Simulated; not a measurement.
# States layer by layer in 2H-WSTe monolayer

The density of states of 2H-WSTe monolayer, projected onto the atoms of each layer (PBE-D3(BJ), 48 × 48 k-points in the plane). Symbols along the top name the layers, the dashed line is the valence edge. The brightest or darkest 1 % of values share one colour.

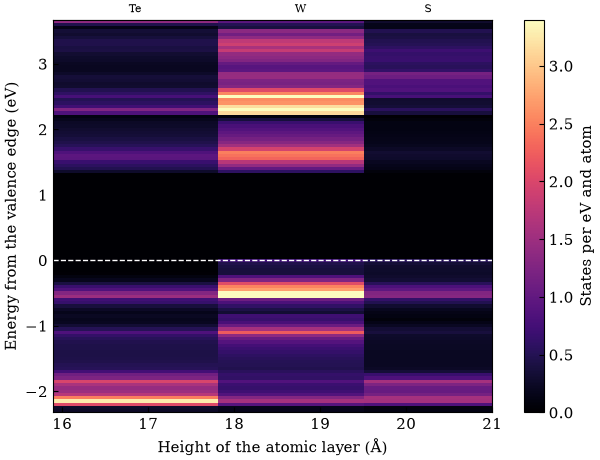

On this mesh of k-points the gap is 1.32 eV, and no layer has states in it. In the top 1 eV of the valence band the W layer at 18.8 Å has the most states per atom (1.22 per eV), in the lowest 1 eV of the conduction band the W layer at 18.8 Å (1.47). Spin–orbit coupling is left out. Whether such a sheet can be made isn't tested here.

Unless a measurement is named, the values are calculated.

The run (SCF, bands and DOS, PBE-D3(BJ), TeWS, 3 atoms, k-mesh 48×48×1, cutoff 420 eV) took 2.7 min on 4 threads of Intel Xeon at 2.50GHz (Skylake/Cascade Lake), shared host.
